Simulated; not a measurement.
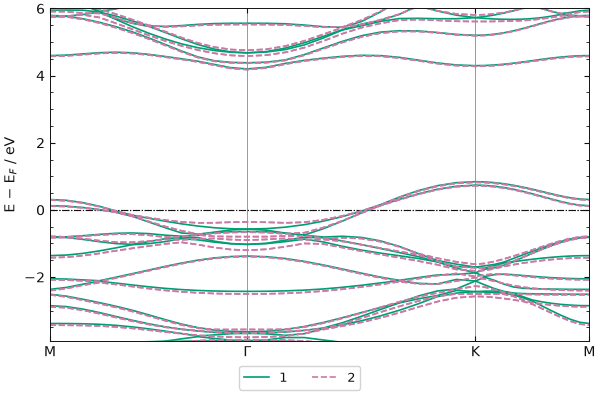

Band structures of a (001) slab cut from RaBr₂ (P-3m1), of composition RaBr₄ (not the bulk's), ended by Br planes, 5 atoms in the cell, by two methods on the same cell. Each is counted from its own Fermi level.

**Which curve is which? The methods: PBE+D3(BJ)+SOC, PBE+D3(BJ).**

1 is PBE+D3(BJ); 2 is PBE+D3(BJ)+SOC. PBE+D3(BJ) gives a metal and PBE+D3(BJ)+SOC gives a metal. Spin-orbit coupling splits levels that are degenerate without it.

Settings. PBE+D3(BJ): DFT PBE+D3(BJ), scalar-relativistic, plane waves, PAW, no spin polarisation, 6×6×1 k mesh, 600 eV cutoff, Gaussian smearing of 0.05 eV. PBE+D3(BJ)+SOC: DFT PBE+D3(BJ), spin-orbit coupling, plane waves, PAW, 6×6×1 k mesh, 600 eV cutoff, Gaussian smearing of 0.05 eV.

Wall times with 5 atoms in the input: PBE+D3(BJ) single point, 86 s; PBE+D3(BJ) single point with spin-orbit coupling, 11 min. They ran on 2 threads of Arm Neoverse V2. Each time covers all that its run computed. The hosts were shared, and the program was a development build.
